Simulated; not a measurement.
## HfSi (model cell, started as CsCl type): following an unstable mode

Wanted: the energy along a soft mode of HfSi (model cell, started as CsCl type) and the structure at the end.

Program: an electronic-structure code. Level of theory: DFT LDA, scalar-relativistic, plane waves, PAW. Results are calculated unless marked as measured.

The structure was built from a prototype and need not be the compound's stable phase.

## Step 1: The structure

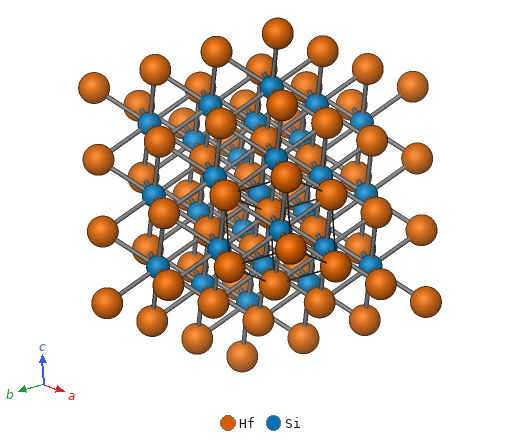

The cell as given, from a free direction (hafnium orange, silicon blue). 3×3×3 cells are drawn. Some periodic images of atoms are drawn too.

## Step 2: Phonons on a q mesh

The cell comes from relaxations at this level that are not shown. Stability and thermal properties need the whole zone. Linear response on a 4×4×4 q mesh gives force constants as far as a supercell of that size would.

File input.yaml:

```yaml
crystal:
  lattice:
    - [3.2232760924, 0.0, 0.0]
    - [0.0, 3.2232760924, 0.0]
    - [0.0, 0.0, 3.2232760924]
  atoms:
    - { symbol: Hf, position: [0.0, 0.0, 0.0] }
    - { symbol: Si, position: [0.5, 0.5, 0.5] }
kpoints:
  mp_grid: { grid: [16, 16, 16] }
hamiltonian:
  xc: lda
scf:
  occupations: { method: methfessel_paxton, width: 0.2 }
output:
  eigenvalues: true
phonons:
  method: dfpt
  qmesh: [4, 4, 4]
  temperatures: { t_max: 1000, t_step: 50 }
  qpath:
    path:
      - [[0.0, 0.0, 0.0], [0.0, 0.5, 0.0], [0.5, 0.5, 0.0], [0.0, 0.0, 0.0], [0.5, 0.5, 0.5], [0.0, 0.5, 0.0]]
      - [[0.5, 0.5, 0.5], [0.5, 0.5, 0.0]]
    npoints: 10
```

On the command line:

```console
$ dft run input.yaml --threads 4 --pin off --max-ram 7168MiB --backend cpu --events-out ev --progress --plain --runs-dir out
```

Numbers of over 12 decimals in the logs are rounded to 6 here.

Output:

```text
Engine: dft, aarch64-unknown-linux-gnu
Pseudopotentials: kind: paw
Pseudopotential: Hf, paw, valence charge 26, recommended cutoff 420 eV (normal), Hf.paw
Pseudopotential: Si, paw, valence charge 4, recommended cutoff 420 eV (normal), Si.paw
Functional definition: SPW92
  exchange = slater_x
  correlation = pw_c
Crystal: 2 atoms, lattice volume = 33.488 Å³
Basis set: ecut = 420 eV, 691 PW (Γ), exchange–correlation on 48×48×48 points (8 copies of the dense FFT grid, shifted against one another)
Bands: 19, of which v1, the nominal top of the filled ones, is band 15 counted from 1 (14 counted from 0)
Symmetry: 48 space group operations
k-points: 165 of 4096
Non-local potential: Hf, projectors of the file, l = 0: 3, l = 1: 2, l = 2: 2, l = 3: 3
Non-local potential: Si, projectors of the file, l = 0: 2, l = 1: 2, l = 2: 2
PAW form: soft (Blöchl's): semilocal exchange-correlation on the pseudo side does not see the compensation charge
PAW frozen core: Hf, regenerated for the run's functional, and the local potential with it (the file was generated under x = pbe(κ = 0.804, μ = 0.219515), c = pbe(β = 0.066725))
PAW frozen core: Si, regenerated for the run's functional, and the local potential with it (the file was generated under x = pbe(κ = 0.804, μ = 0.219515), c = pbe(β = 0.066725))
PAW one-centre angular grid: Hf, 590 points (default); XC on 64 Gauss nodes
PAW one-centre angular grid: Si, 110 points (default); XC on 64 Gauss nodes
Initial density: superposition of atomic densities (neutral atoms: chi_scale 0, normalization atom), corrected by the library's trained network
Initial wavefunctions: pseudopotential atomic-orbital guess
Functional: x = slater, c = lda
SCF iter   1: F=—  HF=-16086.157872 eV  |F-HF|=—  |Δ(HF+E_count)|=         —  Δρ=7.52e-3  dr2=2.16e-2  ethr=1.77e-3  ⟨swp⟩=4.9  Hψ=13126  notcnv=0
preconditioner: auto → none  [metal: Δε(μ)=0.015 eV  Ē_g=16.642 eV  σ=0.200 eV  W_gap=0.06  n_scr=6 (ndim 8)  ℏωp=34.0 eV  f_vac=0.000  D(μ)=2.45/eV (n_scr^D=26)  sad-step TF]
SCF iter   2: F=—  HF=-16086.154140 eV  |F-HF|=—  |Δ(HF+E_count)|=   3.73e-3  S|Δr|=    0.00e0  Δρ=4.27e-3  dr2=6.05e-3  ethr=7.20e-5  ⟨swp⟩=1.0  Hψ=4466  notcnv=0
SCF iter   3: F=—  HF=-16086.153340 eV  |F-HF|=—  |Δ(HF+E_count)|=   8.00e-4  S|Δr|=    0.00e0  Δρ=1.07e-3  dr2=2.73e-4  ethr=2.02e-5  ⟨swp⟩=2.0  Hψ=4942  notcnv=0
SCF iter   4: F=—  HF=-16086.152696 eV  |F-HF|=—  |Δ(HF+E_count)|=   6.44e-4  S|Δr|=    0.00e0  Δρ=2.79e-4  dr2=2.23e-5  ethr=9.12e-7  ⟨swp⟩=2.1  Hψ=5645  notcnv=0  defer=1
SCF iter   5: F=—  HF=-16086.152702 eV  |F-HF|=—  |Δ(HF+E_count)|=   6.47e-6  S|Δr|=    0.00e0  Δρ=7.24e-5  dr2=1.20e-6  ethr=7.42e-8  ⟨swp⟩=2.0  Hψ=5622  notcnv=0  defer=1
SCF iter   6: F=—  HF=-16086.152702 eV  |F-HF|=—  |Δ(HF+E_count)|=   2.16e-7  S|Δr|=    0.00e0  Δρ=1.80e-5  dr2=1.86e-7  ethr=4.00e-9  ⟨swp⟩=2.0  Hψ=5659  notcnv=0  defer=1
SCF iter   7: F=—  HF=-16086.152702 eV  |F-HF|=—  |Δ(HF+E_count)|=   4.61e-8  S|Δr|=    0.00e0  Δρ=1.02e-6  dr2=2.16e-10  ethr=6.19e-10  ⟨swp⟩=2.0  Hψ=3812  notcnv=0  defer=1
SCF iter   8: F=-16086.152702 eV  HF=-16086.152702 eV  |F-HF|=5.46e-12  |Δ(HF+E_count)|=  1.36e-10  S|Δr|=    0.00e0  Δρ=1.63e-7  dr2=5.43e-12  ethr=1.00e-12  ⟨swp⟩=4.4  Hψ=17026  notcnv=0
the search or the solves at the SCF's close seem to have found levels that the self-consistency loop had missed (the run counts 1). By its estimate they hold under 1e-12 electrons; where the run keeps them, the occupations were computed again with them
SCF 1 converged in 8 iterations: F = -16086.152702 eV  dr2 = 5.43e-12
  greatest PAW one-centre occupation: 0.998 electrons in one spin orbital (limit 2), on the Hf atom at site 0 (counted from 0), in its partial waves of l = 3
Initial density: read from a saved state, or passed on in memory by an earlier SCF of this step, an earlier step, the calling program or the single point that the run made first
iter 1 solved again at ethr=3.74e-9 eV; its pass at ethr=3.10e-3 eV (dr2=1.12e-6 eV) is discarded
SCF iter   1: F=—  HF=-16086.152702 eV  |F-HF|=—  |Δ(HF+E_count)|=         —  Δρ=1.60e-7  dr2=3.93e-12  ethr=3.74e-9  ⟨swp⟩=4.0  Hψ=23700  notcnv=0
eigensolver tolerance schedule: the retry pair's looser diagonalisation over-reported the residual by 286103.60 of it (diagonalisation noise at 0.53 of the residual, at the tolerance the schedule requests for it); recorded, not acted on — ethr = c·dr2/N_el stays at c = 1.0e-1
preconditioner: auto → none  [metal: Δε(μ)=0.008 eV  Ē_g=16.575 eV  σ=0.200 eV  W_gap=0.03  n_scr=6 (ndim 8)  ℏωp=34.0 eV  f_vac=0.000  D(μ)=2.49/eV (n_scr^D=26)]
SCF iter   2: F=-16086.152702 eV  HF=-16086.152702 eV  |F-HF|=5.46e-12  |Δ(HF+E_count)|=  8.20e-10  S|Δr|=    0.00e0  Δρ=5.69e-8  dr2=3.68e-13  ethr=1.00e-12  ⟨swp⟩=6.4  Hψ=14094  notcnv=0
SCF 2 converged in 2 iterations: F = -16086.152702 eV  dr2 = 3.68e-13
phonons: the bands overlap, so this run is a metal and interpolates without the dipole-dipole term. If the crystal is really an insulator or semiconductor, its LO-TO splitting is missing
NSCF: frozen V_eff on 165 k-points
NSCF: frozen V_eff on 405 k-points
DFPT response loops at q = (0, 0, 0) (fractional): preconditioner auto → Kerker (q_TF=auto, 2.679 Å⁻¹) (partly filled bands, converged f_vac=0.000); β = 1.00, the filter's whole step (`scf.mixing.beta` (0.50) is not read by the response loops under this deck's `scf.mixing.preconditioner`; to damp them name `kerker` or `kerker_dos`, under which they read `scf.mixing.beta`, and type it under 1.00, their step now; both keys bind the ground state too); Broyden in place of MSR1
NSCF: frozen V_eff on 2592 k-points
DFPT response loops at q = (0, 0, 0.25) (fractional): mixed as the last ones told, above
NSCF: frozen V_eff on 1458 k-points
DFPT response loops at q = (0, 0, -0.5) (fractional): mixed as the last ones told, above
NSCF: frozen V_eff on 4608 k-points
DFPT response loops at q = (0, 0.25, 0.25) (fractional): mixed as the last ones told, above
NSCF: frozen V_eff on 2592 k-points
DFPT response loops at q = (0, 0.25, -0.5) (fractional): mixed as the last ones told, above
NSCF: frozen V_eff on 1458 k-points
DFPT response loops at q = (0, -0.5, -0.5) (fractional): mixed as the last ones told, above
NSCF: frozen V_eff on 4352 k-points
DFPT response loops at q = (0.25, 0.25, 0.25) (fractional): mixed as the last ones told, above
NSCF: frozen V_eff on 4608 k-points
DFPT response loops at q = (0.25, 0.25, -0.5) (fractional): mixed as the last ones told, above
NSCF: frozen V_eff on 2592 k-points
DFPT response loops at q = (0.25, -0.5, -0.5) (fractional): mixed as the last ones told, above
NSCF: frozen V_eff on 810 k-points
DFPT response loops at q = (-0.5, -0.5, -0.5) (fractional): mixed as the last ones told, above
SCF converged after 8 iterations
Stability not checked: this state was not tested for a lower state beside it, because cold or Methfessel-Paxton smearing, or corrected tetrahedra, fill the levels in a way that the test cannot read (fill_not_monotonic; see scf.lower_state_search)
Free energy (F): -16086.152702 eV
Harris-Foulkes:  -16086.152702 eV  (|F-HF|=5.46e-12)
Internal energy: -16086.150960 eV  (E = F + TS)
E sigma→0 (E₀):  -16086.152267 eV
Entropy (-TS):   -0.001742 eV (-0.871 meV/atom)
Fermi energy:    17.583675 eV
--- Per-component energies (eV) ---
  E_band       = 28.411659
  E_kinetic    = 469.911748
  E_local      = -5805.736526  (includes V_loc(G=0)·N_el)
  E_nonlocal   = -1205.681736
  E_hartree    = 2737.794207
  E_xc         = -354.769985
  E_vxc        = -316.857872  (∫ρ·V_xc dr)
  E_paw        = -7171.960494  (= ΣΔE_a)
  E_vpaw       = 1411.187408  (= ΣTr[D̂ρ^β])
  E_aug_tail   = 0.000005  (compensation charges beyond the density's cutoff)
  E_ewald      = -4758.249752
  E_core_change = 2.541573  (= ΣΔE_core)
  E_smearing   = -0.001742  (= −TS)
  E_closure    = 0.000000  (closes the sum)
  Σ components = -16086.152702   (vs F -16086.152702, Δ=0.00e0)
--- Band table (eV; the first three rows and the last of 165) ---
  k-point 0: bands = [... 11 lower, 6.2285, 15.5915, 15.5915, 19.7303, 19.7303, 19.7303, 21.3995, 21.3995]
  k-point 1: bands = [... 11 lower, 6.2994, 15.5332, 15.6302, 19.4901, 19.4901, 19.5994, 21.4222, 21.6594]
  k-point 2: bands = [... 11 lower, 6.5086, 15.2948, 15.7438, 19.0018, 19.0018, 19.4196, 21.4877, 22.2123]
  k-point 164: bands = [... 11 lower, 12.8150, 12.8150, 12.8150, 13.3304, 21.2456, 21.2456, 21.2456, 24.0866]
--- Phonons (Γ-DFPT): 2 representative perturbations + reference (Σ response iterations 6) ---
  ASR residual: 6.300e-5 → 0.000e0 eV/Å²; symmetrization residual: 7.709e-7 eV/Å²
  ASR residual per site (eV/Å²): 6.30e-5 9.51e-6
  Γ frequencies (cm⁻¹): 0.00 0.00 0.00 224.55 224.55 224.55
--- Phonons (arbitrary-q DFPT): 10 irreducible q on the 4×4×4 mesh ---
  q = [0.0000, 0.0000, 0.0000] (star 1, of the zone-centre solve; hermiticity 3.43e-7, symmetrization 1.07e-12): -0.00 0.00 0.00 224.55 224.55 224.55
  q = [0.0000, 0.0000, 0.2500] (star 6, 4 solved perturbations in 4032 linear systems a pass and spin channel, the states on 1296 of 4096 k-point pairs; hermiticity 1.59e-7, symmetrization 2.96e-13): -70.40 -70.40 4.40 223.20 223.20 240.29
  q = [0.0000, 0.0000, -0.5000] (star 3, 4 solved perturbations in 2268 linear systems a pass and spin channel, the states on 729 of 4096 k-point pairs; hermiticity 2.64e-14, symmetrization 2.73e-12): -68.03 -68.03 106.28 195.73 195.73 212.36
  q = [0.0000, 0.2500, 0.2500] (star 12, 4 solved perturbations in 7056 linear systems a pass and spin channel, the states on 2304 of 4096 k-point pairs; hermiticity 1.75e-7, symmetrization 8.48e-14): -97.05 -43.93 88.01 199.69 219.38 250.17
  q = [0.0000, 0.2500, -0.5000] (star 12, 6 solved perturbations on 1296 of 4096 k-point pairs; hermiticity 5.68e-8, symmetrization 5.74e-14): -36.29 33.30 52.49 199.83 224.43 234.17
  q = [0.0000, -0.5000, -0.5000] (star 3, 4 solved perturbations in 2268 linear systems a pass and spin channel, the states on 729 of 4096 k-point pairs; hermiticity 5.44e-8, symmetrization 6.46e-13): -89.23 -89.23 31.79 147.63 247.18 247.18
  q = [0.2500, 0.2500, 0.2500] (star 8, 2 solved perturbations on 2176 of 4096 k-point pairs; hermiticity 1.52e-7, symmetrization 1.57e-12): -77.63 -77.63 55.80 179.09 220.19 220.19
  q = [0.2500, 0.2500, -0.5000] (star 12, 4 solved perturbations in 7056 linear systems a pass and spin channel, the states on 2304 of 4096 k-point pairs; hermiticity 2.77e-8, symmetrization 2.91e-12): -40.26 -32.34 78.06 192.83 208.22 234.01
  q = [0.2500, -0.5000, -0.5000] (star 6, 4 solved perturbations in 4032 linear systems a pass and spin channel, the states on 1296 of 4096 k-point pairs; hermiticity 5.50e-8, symmetrization 3.96e-13): 49.81 49.81 93.57 182.37 216.72 216.72
  q = [-0.5000, -0.5000, -0.5000] (star 1, 2 solved perturbations on 405 of 4096 k-point pairs; hermiticity 4.81e-14, symmetrization 1.81e-11): 98.29 98.29 98.29 152.10 152.10 152.10
  sum rule: each row above includes the acoustic sum rule's correction from the zone centre's row sums; it moved no ω² by more than (0.31 cm⁻¹)²
  mesh force constants: q→R imaginary residual 6.56e-18; ASR residual 6.300e-5 → 0.000e0 eV/Å²; symmetrization residual 3.553e-15 eV/Å²
  interpolated dispersion: 62 rows × 6 modes
  density of states and harmonic sums: on the 20×20×20 q-mesh, interpolated from the force constants of a 4×4×4 supercell (no non-analytic term)
  largest difference from the sums on the solved wave vectors: F 6.17e-3 eV, S 7.49e-6 and C_V 8.19e-7 eV/K
  zero-point energy: 0.045210 eV/cell   skipped modes (ω ≤ 0): 458, of them read as no rigid motion or as one in doubt: 455 (1.599e0 modes/cell left out, lowest -97.43 cm⁻¹)   left out of the sums: 2.67e-1 of the cell's modes: C_V's classical limit lies that fraction below 3 k_B per atom; for a crystal, a wire or a layer, F and S can be off by more, and a phonons.interpolated_qmesh denser along its periods is the remedy for the sampling
```

The job ended after 11 min (4 threads of Arm Neoverse V2, shared host; peak memory 3.7 GiB; 42 min of CPU time).

Numbers from this step:

```yaml
volume_per_atom: 16.74 Å³
gap_on_the_k_mesh: 0 eV
sum_rule_residual_before_enforcement: 6.30e-5 eV/Å²
lowest_frequency_on_the_path: -97.05 cm⁻¹
point_group: m-3m
highest_frequency_on_the_path_or_at_a_solved_wavevector: 250.2 cm⁻¹
highest_optical_mode_at_the_zone_centre_no_lo_to_term: 224.6 cm⁻¹
lowest_optical_zone_centre_mode: 224.6 cm⁻¹
lowest_mode_on_the_q_mesh_acoustic_modes_at_gamma_apart: -97.05 cm⁻¹
```

Frequencies (cm⁻¹) solved at each irreducible wavevector; negative means imaginary. Frequencies by wavevector, by row:

| q in reciprocal lattice units | star | mode 1 | mode 2 | mode 3 | mode 4 | mode 5 | mode 6 |
| --- | --- | --- | --- | --- | --- | --- | --- |
| 0 0 0 | 1 | 0 | 0 | 0 | 224.6 | 224.6 | 224.6 |
| 0 0 0.25 | 6 | -70.4 | -70.4 | 4.4 | 223.2 | 223.2 | 240.3 |
| 0 0 -0.5 | 3 | -68 | -68 | 106.3 | 195.7 | 195.7 | 212.4 |
| 0 0.25 0.25 | 12 | -97 | -43.9 | 88 | 199.7 | 219.4 | 250.2 |
| 0 0.25 -0.5 | 12 | -36.3 | 33.3 | 52.5 | 199.8 | 224.4 | 234.2 |
| 0 -0.5 -0.5 | 3 | -89.2 | -89.2 | 31.8 | 147.6 | 247.2 | 247.2 |
| 0.25 0.25 0.25 | 8 | -77.6 | -77.6 | 55.8 | 179.1 | 220.2 | 220.2 |
| 0.25 0.25 -0.5 | 12 | -40.3 | -32.3 | 78.1 | 192.8 | 208.2 | 234 |
| 0.25 -0.5 -0.5 | 6 | 49.8 | 49.8 | 93.6 | 182.4 | 216.7 | 216.7 |
| -0.5 -0.5 -0.5 | 1 | 98.3 | 98.3 | 98.3 | 152.1 | 152.1 | 152.1 |

Interpolated from a 4×4×4 q mesh. The phonon branches at the labelled points (cm⁻¹):

| point | branch 1 | branch 2 | branch 3 | branch 4 | branch 5 | branch 6 |
| --- | --- | --- | --- | --- | --- | --- |
| Γ | 0 | 0 | 0 | 224 | 224 | 224 |
| X | -68 | -68 | 106 | 196 | 196 | 212 |
| M | -89 | -89 | 32 | 148 | 247 | 247 |
| Γ | 0 | 0 | 0 | 224 | 224 | 224 |
| R | 98 | 98 | 98 | 152 | 152 | 152 |
| X | -68 | -68 | 106 | 196 | 196 | 212 |
| jump to R | 98 | 98 | 98 | 152 | 152 | 152 |
| M | -89 | -89 | 32 | 148 | 247 | 247 |

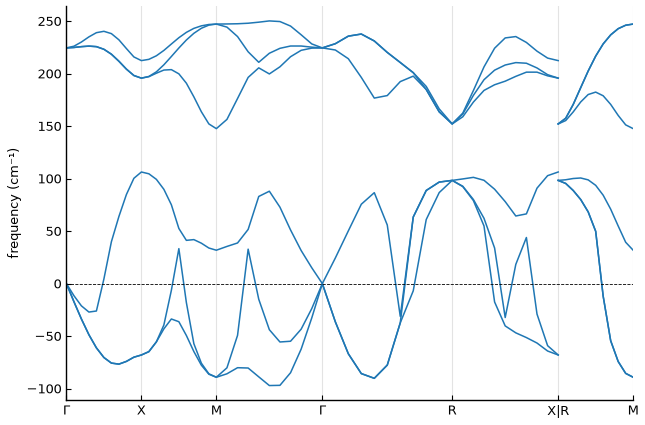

Phonon branches along the path.

Symmetry leaves 10 wavevectors to solve. The lowest mode among them, the acoustic zeros apart, lies at q = (0, 0.25, 0.25) and is imaginary, 97.0i cm⁻¹, so the energy falls along it.

## Step 3: The mode frozen in, largest atomic shift 0 Å

The mode followed lies at q = (0, -0.5, -0.5) with frequency 89.2i cm⁻¹ and is 2-fold degenerate, one of the unstable modes though not the softest. At small amplitude the distorted cell has space group no. 51 by a symmetry search on the positions. The undistorted cell that holds it gives the zero of energy on the same k mesh.

System of this step: HfSi (model cell, started as CsCl type). The structure is cubic, space group Pm-3m (No. 221). Conventional cell: a = 3.223 Å, b = 3.223 Å, c = 3.223 Å, α = 90.00°, β = 90.00°, γ = 90.00°. Hf has 8 Si at 2.79 Å nearest. Si has 8 Hf at 2.79 Å nearest. Farther neighbours are not listed.

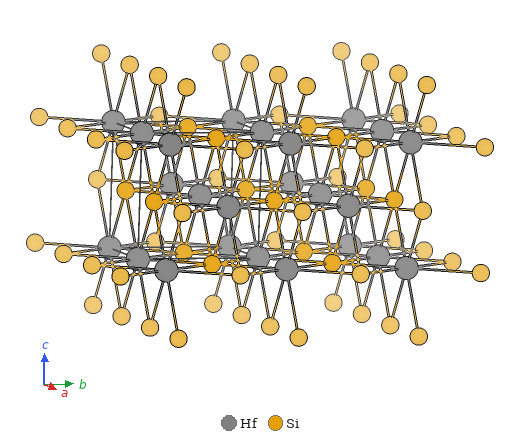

The cell of this step (hafnium grey, silicon orange). 2×2×1 cells are drawn. Some periodic images of atoms are drawn too.

File input.yaml:

```yaml
crystal:
  lattice:
    - [-3.2232760924, 0.0, 0.0]
    - [0.0, -3.2232760924, -3.2232760924]
    - [0.0, -3.2232760924, 3.2232760924]
  atoms:
    - { symbol: Hf, position: [1.0, 0.5, 0.5] }
    - { symbol: Hf, position: [1.0, 1.0, 1.0] }
    - { symbol: Si, position: [0.5, 0.0, 0.5] }
    - { symbol: Si, position: [0.5, 0.5, 0.0] }
kpoints:
  mp_grid: { grid: [14, 10, 10] }
hamiltonian:
  xc: lda
scf:
  occupations: { method: methfessel_paxton, width: 0.2 }
output:
  forces: true
  stress: true
  eigenvalues: true
```

Output:

```text
[...]
Crystal: 4 atoms, lattice volume = 66.977 Å³
Basis set: ecut = 420 eV, 1347 PW (Γ)
Bands: 36, of which v1, the nominal top of the filled ones, is band 30 counted from 1 (29 counted from 0)
Symmetry: 32 space group operations
[...]
k-points: 168 of 1400
[...]
k-point 0: bands = [... 26 lower, 15.3522, 15.5914, 15.5931, 18.9634, 18.9634, 19.7299, 19.7299, 19.7299, ... 2 higher]
  k-point 1: bands = [... 26 lower, 15.5565, 15.6078, 15.9438, 18.8272, 19.0103, 19.2158, 19.4474, 19.8249, ... 2 higher]
  k-point 2: bands = [... 26 lower, 15.4583, 15.5990, 16.7001, 18.3375, 18.5472, 18.9670, 19.1488, 20.0915, ... 2 higher]
  k-point 167: bands = [... 26 lower, 14.6607, 14.6607, 15.3546, 15.3546, 18.9630, 18.9630, 18.9640, 18.9640, ... 2 higher]
[key lines of the parts left out:]
SCF converged after 8 iterations
Free energy (F): -32172.306782 eV
Fermi energy:    17.586929 eV
P = ⅓ Tr σ = -0.0722 GPa (-0.722 kbar)
```

The job ended after 5.8 s (4 threads; peak memory 0.56 GiB; 22 s of CPU time).

Numbers from this step:

```
pressure                         : -0.07217 GPa
energy from the undistorted cell : 0 meV/atom
```

The run ends at a pressure of -0.07 GPa.

## Step 4: The mode frozen in, largest atomic shift 0.22 Å

The atoms are moved along the unstable eigenvector, the largest shift by 0.22 Å, with the cell fixed.

input.yaml, the sections that differ from step 3:

```yaml
crystal:
  lattice:
    - [-3.2232760924, 0.0, 0.0]
    - [0.0, -3.2232760924, -3.2232760924]
    - [0.0, -3.2232760924, 3.2232760924]
  atoms:
    - { symbol: Hf, position: [1.0, 0.4708776872, 0.5] }
    - { symbol: Hf, position: [1.0, 1.0291223128, 1.0] }
    - { symbol: Si, position: [0.5, -0.0482625402, 0.5] }
    - { symbol: Si, position: [0.5, 0.5482625402, 0.0] }
# kpoints, hamiltonian, scf, output: as in step 3
```

Output:

```text
[...]
Crystal: 4 atoms, lattice volume = 66.977 Å³
Basis set: ecut = 420 eV, 1347 PW (Γ)
Bands: 36, of which v1, the nominal top of the filled ones, is band 30 counted from 1 (29 counted from 0)
Symmetry: 8 space group operations
[...]
k-points: 288 of 1400
[...]
k-point 0: bands = [... 26 lower, 15.2376, 15.5897, 16.0766, 18.6681, 18.9806, 19.6198, 19.8070, 20.0389, ... 2 higher]
  k-point 1: bands = [... 26 lower, 15.4856, 15.6085, 16.2079, 18.6951, 18.8537, 19.1438, 19.7615, 19.8531, ... 2 higher]
  k-point 2: bands = [... 26 lower, 15.5747, 15.6095, 16.7056, 18.2927, 18.5918, 18.7234, 19.3780, 19.9762, ... 2 higher]
  k-point 287: bands = [... 26 lower, 14.5856, 14.5856, 15.7403, 15.7403, 19.0016, 19.0016, 19.1532, 19.1532, ... 2 higher]
[key lines of the parts left out:]
SCF converged after 7 iterations
Free energy (F): -32172.381413 eV
Fermi energy:    17.600975 eV
P = ⅓ Tr σ = -0.6383 GPa (-6.383 kbar)
```

Elapsed: 8.9 s, on 4 threads; peak memory 0.72 GiB.

Numbers from this step:

```yaml
pressure: -0.6383 GPa
energy_from_the_undistorted_cell: -18.79 meV/atom
```

The energy, extrapolated to zero smearing, is -18.79 meV/atom against the undistorted cell.

The run ends at a pressure of -0.64 GPa, with forces up to 0.38 eV/Å.

(Continued in part 2 of 3.)

[Logs are printed without paths, hosts, clocks, repeated set-up lines and the standing remarks that a program may print on its own settings, such as how far it seeks lower states.]

[Hosts, paths, dates, database ids (printed as entryN), source tags and the programs' standing remarks are cut or masked in the printed files.]
